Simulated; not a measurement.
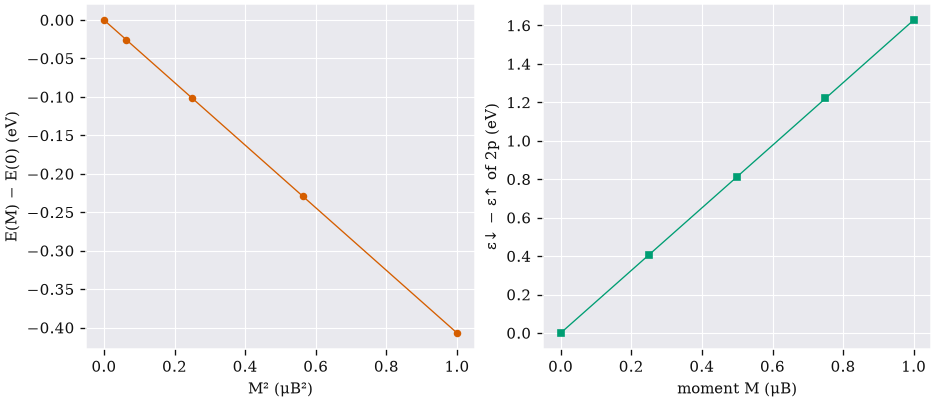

For F in [He] 2s2 2p5, the spin moment of the 2p shell is fixed at a series of values. Computed with the in-house radial solver: scalar-relativistic Kohn-Sham, PBE, spin-polarised, spherical densities, finite nucleus. The plot shows the energy and the exchange splitting.

Describe both curves.

The energy falls with the moment, to −0.407 eV at M = 1 μB, the largest moment run; with one electron or hole in the shell the exact energy would hardly depend on M, so most of the fall is the functional's fractional-spin error. A fit E = −I M²/4 gives an exchange integral I of about 1.6 eV, and the exchange splitting grows nearly in proportion to M, to 1.63 eV (1.6 eV per μB).

Time and hardware: 5 timed runs behind this needed 0.12 to 0.14 s of wall time each (median 0.13 s), on one thread (processor not recorded).
